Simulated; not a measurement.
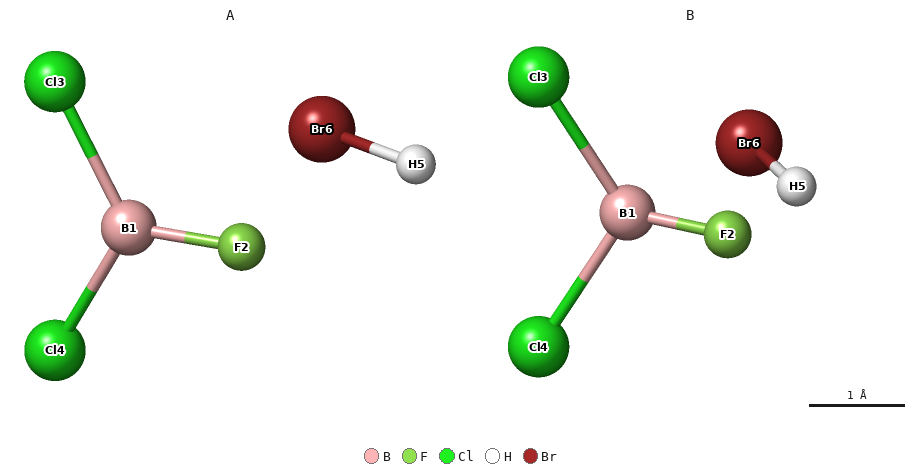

Two geometries of BHBrCl₂F (started from a transition state, displaced along its imaginary mode), drawn at one scale. One is the start of a relaxation, the other its converged end. The picture is a ball-and-stick view, seen at a tilt.

All numbers below come from RKS PBE0-D4/def2-TZVP. Set-up: force threshold 0.005 eV/Å; at most 200 steps.

**Which one is relaxed?**

Structure A is the relaxed one. The energy falls by 30.6 kcal/mol in 19 accepted moves (22 points after the start). Largest force component: 6.5 eV/Å at the start, 0.0019 eV/Å at the end. The line search rejected the trial steps at points 6, 13, 20 of the run, counted from 0. The largest move after the best rigid fit is that of H5, 1.06 Å. By element the largest moves are H 1.06 Å, B 0.60 Å, Br 0.53 Å, F 0.46 Å, Cl 0.28 Å. Near-neighbour distances that change, for instance: B1–Br6 2.399 → 3.513 Å, F2–Br6 2.673 → 3.530 Å, Cl3–Br6 3.355 → 4.072 Å, B1–F2 1.231 → 1.313 Å. Among the angles between lasting bonds that change: Cl3–B1–Cl4 116.8° → 121.6°, F2–B1–Cl3 117.1° → 119.2°. The run took 83 s on 4 threads of Arm Neoverse V1, on a shared host.
